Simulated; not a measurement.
**Run report: Na2S, band-structure calculation**

Na2S (3 atoms in the cell), computed with DFT, r2SCAN+rVV10, plane waves, PAW, no spin polarisation.

The structure was built on a prototype by a generator. The geometry comes from this level: r2scan-rvv10.

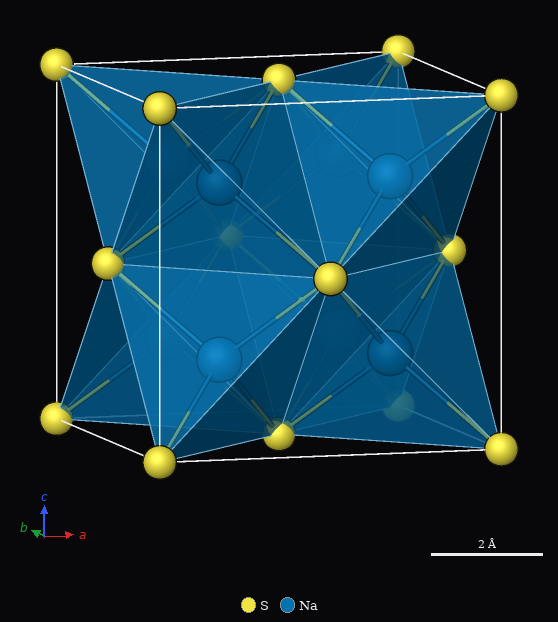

The input geometry (polyhedral view of the cell 4 times as large as that of the calculation, set on its symmetry axes, seen slightly off an axis; polyhedra are completed across the faces of the cell). An atom can appear more than once, as a periodic image.

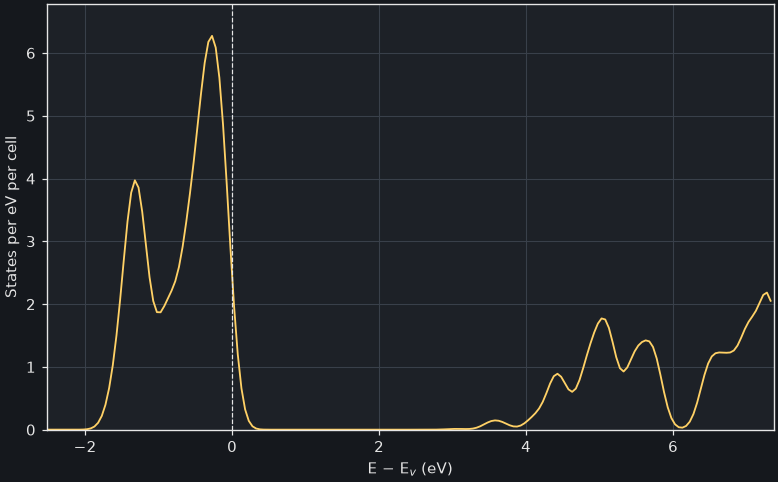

Density of states (the curve is built from the levels of the k mesh with Gaussians 0.3 eV wide, which also blur the band edges), with energies from the valence-band top. There is a gap of 3.06 eV on the k-point mesh. Small ripples come from the finite k-point mesh.

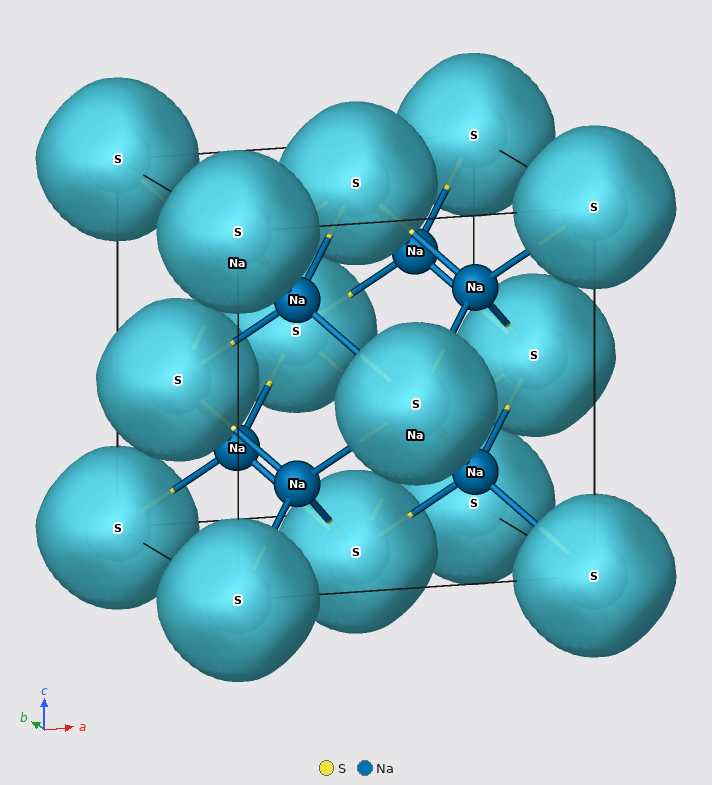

Isosurface of the electron localisation function at 0.75 (cyan), seen slightly off an axis. Core shells and regions of very low density are left out. Sticks mark near contacts. The outline is the cell set on symmetry axes. Core electrons are frozen (PAW), so the fields are smoothed inside the atomic spheres.

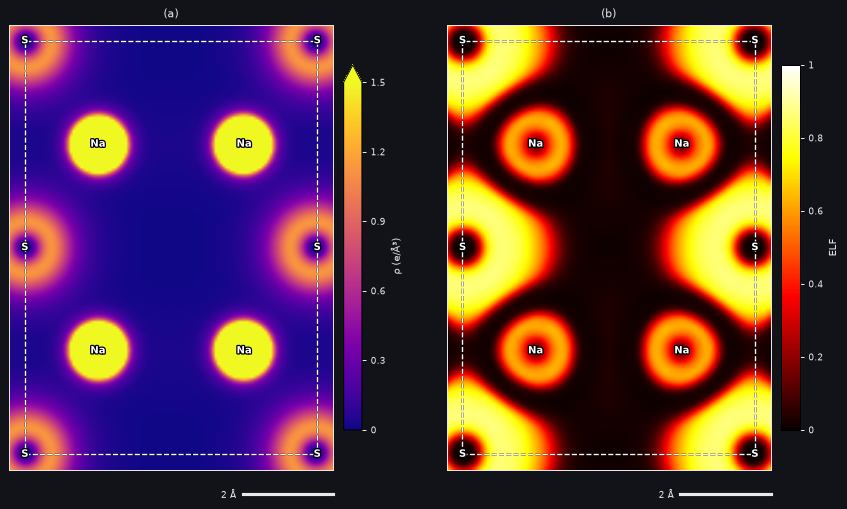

(a) valence electron density; (b) ELF on the (101) plane of the conventional cell. Atoms in the plane: S and Na. Na–S (2.81 Å): ρ at the midpoint is about 0.17 e/Å³; the ELF is about 0.55 at the midpoint (ionic bonding with no shared pair). Away from the nuclei the density in this plane falls to 0.007 e/Å³ at its lowest. The strong features right at Na lie inside the PAW spheres (semicore, d or f shells) and say nothing about bonding.

The input and output of the run follow.

### Input file
```yaml
crystal:
  lattice:
    - [0.0, 3.2420994972, 3.2420994972]
    - [3.2420994972, 0.0, 3.2420994972]
    - [3.2420994972, 3.2420994972, 0.0]
  atoms:
    - { symbol: S, position: [0.0, 0.0, 0.0] }
    - { symbol: Na, position: [0.25, 0.25, 0.25] }
    - { symbol: Na, position: [0.75, 0.75, 0.75] }
kpoints:
  mp_grid: { grid: [8, 8, 8] }
  band_path:
    path:
      - [0.0, 0.0, 0.0]
      - [0.5, 0.0, 0.5]
      - [0.625, 0.25, 0.625]
      - [0.375, 0.375, 0.75]
      - [0.5, 0.5, 0.5]
      - [0.5, 0.25, 0.75]
    npoints: 1
hamiltonian:
  xc: r2scan
  dispersion: rvv10
scf:
  occupations: { method: fermi_dirac, width: 0.03 }
  n_extra_bands: 4
output:
  forces: true
  stress: true
  eigenvalues: true
  write_density: true
  write_potential: true
  elf: true
  volumetric_format: npy
```

Launch command:
```bash
dft run input.yaml --threads 2 --pin off --max-ram 2211MiB --backend cpu --events-out ev --progress --plain --runs-dir out
```

### What the program printed
```
scf.n_extra_bands = 4 over 12 filled bands (N_el = 24.0): the run solves 16 bands
Engine: dft, x86_64-unknown-linux-gnu
Pseudopotentials: kind: paw
Pseudopotential: S, paw, valence charge 6, recommended cutoff 500 eV (meta_gga), S.paw
Pseudopotential: Na, paw, valence charge 9, recommended cutoff 500 eV (meta_gga), Na.paw
Functional definition: r2SCAN+rVV10
  parameter k0 = 0.174
  parameter k1 = 0.065
  parameter a1 = 4.9479
  exchange = r2scan_x(k0 = k0, k1 = k1, a1 = a1)
  correlation = r2scan_c + rvv10(11.95, 0.0093)
Crystal: 3 atoms, lattice volume = 68.157 Å³
Basis set: ecut = 500 eV, 1759 PW (Γ), exchange–correlation on 160×160×160 points (64 copies of the dense FFT grid, shifted against one another)
Bands: 16, of which v1, the nominal top of the filled ones, is band 12 counted from 1 (11 counted from 0)
Symmetry: 48 space group operations
Space group: Fm-3m (ITA 225), of the structure as read, at distance tolerance 4.1e-5 Å
k-points: 29 of 512
Non-local potential: S, projectors of the file, l = 0: 2, l = 1: 2, l = 2: 2
Non-local potential: Na, projectors of the file, l = 0: 3, l = 1: 2, l = 2: 1
PAW form: soft (Blöchl's): semilocal exchange-correlation on the pseudo side does not see the compensation charge
rVV10 density: all electrons in the spheres
PAW frozen core: S, regenerated for the run's functional (the file was generated under x = pbe(κ = 0.804, μ = 0.2195149727645171), c = pbe(β = 0.06672455060314922))
PAW frozen core: Na, regenerated for the run's functional (the file was generated under x = pbe(κ = 0.804, μ = 0.2195149727645171), c = pbe(β = 0.06672455060314922))
PAW one-centre angular grid: S, 302 points (default); XC on 160 Gauss nodes
PAW one-centre angular grid: Na, 302 points (default); XC on 339 of its mesh's 2595 points in the sphere
Initial density: superposition of atomic densities (neutral atoms: chi_scale 0, normalization atom), corrected by the library's trained network
Initial wavefunctions: pseudopotential atomic-orbital guess
Functional: x = r2scan, c = r2scan + rvv10(b = 11.95, C = 0.0093); τ floored in thin density (d = 2e-4 eV/Å³)
SCF iter   1: F=—  HF=-3885.399792 eV  |F-HF|=—  |Δ(HF+E_count)|=         —  Δρ=7.51e-3  dr2=1.89e-2  dr2_τ=3.39e-3  ethr=1.77e-3  ⟨swp⟩=5.9  Hψ=2274  notcnv=0
preconditioner: auto → none  [insulator: Δε(μ)=3.025 eV  Ē_g=10.339 eV  σ=0.030 eV  W_gap=1.00  n_scr=14 (ndim 8)  ℏωp=12.7 eV  f_vac=0.114  D(μ)=0.00/eV (n_scr^D=0)  ε∞_Penn≈2.5]
SCF iter   2: F=—  HF=-3885.414482 eV  |F-HF|=—  |Δ(HF+E_count)|=   1.47e-2  Δρ=1.65e-3  dr2=9.05e-4  dr2_τ=4.00e-4  ethr=7.88e-5  ⟨swp⟩=2.0  Hψ=1161  notcnv=0
SCF iter   3: F=—  HF=-3885.414920 eV  |F-HF|=—  |Δ(HF+E_count)|=   4.38e-4  Δρ=6.05e-4  dr2=1.18e-4  dr2_τ=1.88e-5  ethr=3.77e-6  ⟨swp⟩=3.0  Hψ=925  notcnv=0
SCF iter   4: F=—  HF=-3885.414998 eV  |F-HF|=—  |Δ(HF+E_count)|=   7.80e-5  Δρ=3.54e-5  dr2=3.94e-7  dr2_τ=1.46e-7  ethr=4.91e-7  ⟨swp⟩=3.0  Hψ=812  notcnv=0
SCF iter   5: F=—  HF=-3885.414993 eV  |F-HF|=—  |Δ(HF+E_count)|=   4.54e-6  Δρ=9.86e-6  dr2=4.65e-8  dr2_τ=1.16e-8  ethr=1.64e-9  ⟨swp⟩=2.0  Hψ=812  notcnv=0
SCF iter   6: F=-3885.414994 eV  HF=-3885.414994 eV  |F-HF|=4.78e-9  |Δ(HF+E_count)|=   2.90e-8  Δρ=2.94e-6  dr2=7.99e-9  dr2_τ=7.08e-10  ethr=1.94e-10  ⟨swp⟩=5.0  Hψ=2557  notcnv=0
SCF 1 converged in 6 iterations: F = -3885.414994 eV  dr2 = 7.99e-9
  greatest PAW one-centre occupation: 1.000 electrons in one spin orbital (limit 2), on the Na atom at site 2 (counted from 0), in its partial waves of l = 0
NSCF: frozen V_eff on 6 k-points
SCF converged after 6 iterations
Free energy (F): -3885.414994 eV
Harris-Foulkes:  -3885.414994 eV  (|F-HF|=4.78e-9)
Internal energy: -3885.414994 eV  (E = F + TS)
E sigma→0 (E₀):  -3885.414994 eV
Fermi energy:    3.448829 eV
--- Per-component energies (eV) ---
  E_band       = -463.458018
  E_kinetic    = 349.658579
  E_local      = -2806.433651  (includes V_loc(G=0)·N_el)
  E_nonlocal   = 260.082807
  E_hartree    = 1017.705103
  E_xc         = -165.055897
  E_vxc        = -205.870175  (∫ρ·V_xc dr)
  E_paw        = -1144.862647  (= ΣΔE_a)
  E_vpaw       = -110.600994  (= ΣTr[D̂ρ^β])
  E_aug_tail   = -0.000002  (compensation charges beyond the density's cutoff)
  E_vtau       = 14.296328  (kinetic-family band-sum trace: ∫τ·v_τ [+ j·A + Jᵃ·Aᵃ] dr)
  E_ewald      = -1396.346985
  E_core_change = -0.162301  (= ΣΔE_core)
  E_smearing   = -0.000000  (= −TS)
  E_closure    = -0.000000  (closes the sum)
  Σ components = -3885.414994   (vs F -3885.414994, Δ=0.00e0)
--- Forces (eV/Å), atoms counted from 1 ---
  atom   1  S     -0.00000000     0.00000000    -0.00000000
  atom   2  Na     0.00000000     0.00000000    -0.00000000
  atom   3  Na     0.00000000     0.00000000     0.00000000
  max |Σ_I F_I| component: 1.85e-17 eV/Å
--- Stress (GPa, compression-positive) ---
       -0.000235       0.000000       0.000000
        0.000000      -0.000235      -0.000000
       -0.000000       0.000000      -0.000235
  P = ⅓ Tr σ = -0.0002 GPa (-0.002 kbar)
--- Band table (eV; the first three rows and the last of 29) ---
  k-point 0: bands = ["-50.5413", "-50.5294", "-20.9864", "-20.9864", "-20.9864", "-20.9313", "-20.9313", "-20.9313", "-8.7378", "1.8719", "1.8719", "1.8719", "4.9283", "10.3181", "10.3181", "10.3181"]
  k-point 1: bands = ["-50.5408", "-50.5299", "-20.9851", "-20.9844", "-20.9844", "-20.9347", "-20.9335", "-20.9335", "-8.7005", "1.5099", "1.8517", "1.8517", "5.3999", "10.1141", "10.4059", "10.4059"]
  k-point 2: bands = ["-50.5395", "-50.5311", "-20.9815", "-20.9788", "-20.9788", "-20.9435", "-20.9399", "-20.9399", "-8.6082", "0.8650", "1.8044", "1.8044", "6.3102", "9.6324", "10.1257", "10.1257"]
  k-point 28: bands = ["-50.5353", "-50.5353", "-21.0106", "-21.0039", "-20.9612", "-20.9612", "-20.9205", "-20.9195", "-8.3874", "0.8438", "0.8438", "1.2703", "6.9862", "9.8124", "9.9362", "9.9362"]
```

### File bands.tsv
```
# k_distance	band_0	band_1	band_2	band_3	band_4	band_5	band_6	band_7	band_8	band_9	band_10	band_11	band_12	band_13	band_14	band_15
# fermi_ev = 3.448829
# lock_threshold_ev = 1e-6
# [0, 0, 0] at k_distance = 0.000000
# [0.5, 0, 0.5] at k_distance = 0.968999
# [0.625, 0.25, 0.625] at k_distance = 1.311593
# [0.375, 0.375, 0.75] at k_distance = 1.904981
# [0.5, 0.5, 0.5] at k_distance = 2.498370
# [0.5, 0.25, 0.75] at k_distance = 3.183556
# levels_relative_to = fermi_ev
# free_energy_ev = -3885.414994
# largest_residual_norms_ev = 7.731e-4 7.554e-4 7.892e-4 7.888e-4 9.081e-4 8.178e-4 8.198e-4 8.172e-4 7.776e-4 1.144e-3 1.378e-3 1.832e-3 1.633e-3 8.549e-4 9.669e-4 1.273e-3
0.000000	-53.990130	-53.978266	-24.435198	-24.435198	-24.435198	-24.380127	-24.380127	-24.380127	-12.186665	-1.576895	-1.576895	-1.576895	1.479460	6.869302	6.869302	6.869302
0.968999	-53.986052	-53.982099	-24.464619	-24.447532	-24.447532	-24.372344	-24.372344	-24.365395	-11.837499	-3.061279	-2.049789	-2.049789	2.545462	5.188829	7.903999	9.071257
1.311593	-53.984900	-53.983256	-24.460184	-24.439726	-24.437598	-24.383079	-24.381514	-24.367427	-11.843760	-2.815960	-2.526683	-1.936557	3.286763	5.616411	7.208901	7.667357
1.904981	-53.984900	-53.983256	-24.460184	-24.439726	-24.437598	-24.383079	-24.381514	-24.367427	-11.843760	-2.815960	-2.526683	-1.936557	3.286763	5.616411	7.208901	7.667357
2.498370	-53.984101	-53.984100	-24.418380	-24.411479	-24.409773	-24.409773	-24.407629	-24.407629	-11.920846	-3.260899	-1.708194	-1.708194	3.965642	5.370987	6.101344	6.101344
3.183556	-53.984080	-53.984080	-24.459461	-24.452695	-24.410069	-24.410069	-24.369359	-24.368379	-11.836200	-2.605027	-2.605027	-2.178558	3.537398	6.363582	6.487420	6.487420
```

### File rho_z.tsv
```
# z_ang	rho[e/angstrom^3]
# format = dft-planar-average/11
# lattice	0.000000000	3.242099497	3.242099497
# lattice	3.242099497	0.000000000	3.242099497
# lattice	3.242099497	3.242099497	0.000000000
# sites	3
# site	16	0.000000000	0.000000000	0.000000000
# site	11	1.621049749	1.621049749	1.621049749
# site	11	4.863149246	4.863149246	4.863149246
0.000000	2.427592e-1
0.114626	2.449369e-1
0.229251	2.513493e-1
0.343877	2.651092e-1
0.458502	2.959868e-1
0.573128	3.548763e-1
0.687753	4.431644e-1
0.802379	5.474812e-1
0.917004	6.437699e-1
1.031630	7.064996e-1
1.146255	7.171566e-1
1.260881	6.691874e-1
1.375506	5.696864e-1
1.490132	4.383231e-1
1.604757	3.025007e-1
1.719383	1.883157e-1
1.834008	1.104929e-1
1.948634	6.769807e-2
2.063259	4.775509e-2
2.177885	3.886611e-2
2.292511	3.610381e-2
2.407136	3.886611e-2
2.521762	4.775509e-2
2.636387	6.769807e-2
2.751013	1.104929e-1
2.865638	1.883157e-1
2.980264	3.025007e-1
3.094889	4.383231e-1
3.209515	5.696864e-1
3.324140	6.691874e-1
3.438766	7.171566e-1
3.553391	7.064996e-1
3.668017	6.437699e-1
3.782642	5.474812e-1
3.897268	4.431644e-1
4.011893	3.548763e-1
4.126519	2.959868e-1
4.241144	2.651092e-1
4.355770	2.513493e-1
4.470396	2.449369e-1
```

### File v_z.tsv
```
# z_ang	v_es[eV]	v_tot[eV]
# format = dft-planar-average/11
# xc	r2scan
# density_cutoff_ev	2500
# datasets	S=:simpson_from_first_knot:soft:shift=0	Na=:simpson_from_first_knot:soft:shift=0
# lattice	0.000000000	3.242099497	3.242099497
# lattice	3.242099497	0.000000000	3.242099497
# lattice	3.242099497	3.242099497	0.000000000
# sites	3
# site	16	0.000000000	0.000000000	0.000000000
# site	11	1.621049749	1.621049749	1.621049749
# site	11	4.863149246	4.863149246	4.863149246
0.000000	2.738352e-1	-9.257976e0
0.114626	2.786968e-1	-9.246087e0
0.229251	2.876929e-1	-9.243655e0
0.343877	2.875971e-1	-9.290892e0
0.458502	2.718830e-1	-9.364015e0
0.573128	2.574979e-1	-9.404462e0
0.687753	2.726155e-1	-9.360438e0
0.802379	3.301176e-1	-9.188334e0
0.917004	4.253541e-1	-8.890208e0
1.031630	5.641518e-1	-8.487129e0
1.146255	7.822273e-1	-7.952702e0
1.260881	1.136485e0	-7.258459e0
1.375506	1.655510e0	-6.378122e0
1.490132	2.306043e0	-5.294204e0
1.604757	3.014390e0	-4.103673e0
1.719383	3.685764e0	-2.873152e0
1.834008	4.232923e0	-1.629019e0
1.948634	4.609608e0	-7.167714e-1
2.063259	4.826811e0	-4.181568e-1
2.177885	4.930259e0	-4.363969e-1
2.292511	4.960106e0	-4.535074e-1
2.407136	4.930259e0	-4.363969e-1
2.521762	4.826811e0	-4.181568e-1
2.636387	4.609608e0	-7.167714e-1
2.751013	4.232923e0	-1.629019e0
2.865638	3.685764e0	-2.873152e0
2.980264	3.014390e0	-4.103673e0
3.094889	2.306043e0	-5.294204e0
3.209515	1.655510e0	-6.378122e0
3.324140	1.136485e0	-7.258459e0
3.438766	7.822273e-1	-7.952702e0
3.553391	5.641518e-1	-8.487129e0
3.668017	4.253541e-1	-8.890208e0
3.782642	3.301176e-1	-9.188334e0
3.897268	2.726155e-1	-9.360438e0
4.011893	2.574979e-1	-9.404462e0
4.126519	2.718830e-1	-9.364015e0
4.241144	2.875971e-1	-9.290892e0
4.355770	2.876929e-1	-9.243655e0
4.470396	2.786968e-1	-9.246087e0
```

### Key numbers

```csv
quantity,value
outcome,converged
space group (tolerance 0.01 Å),Fm-3m (225)
electrons treated,24
free energy,−3885.4150 eV
Fermi energy,3.449 eV
gap on the k-point mesh,3.06 eV
pressure,0.00 GPa
largest force (length of the vector),under 0.001 eV/Å
hardware,"2 threads of Intel Xeon (Granite Rapids), 32 GiB of memory available, shared host"
wall time,3.9 s (CPU time 7.3 s)
peak memory,0.67 GiB
```
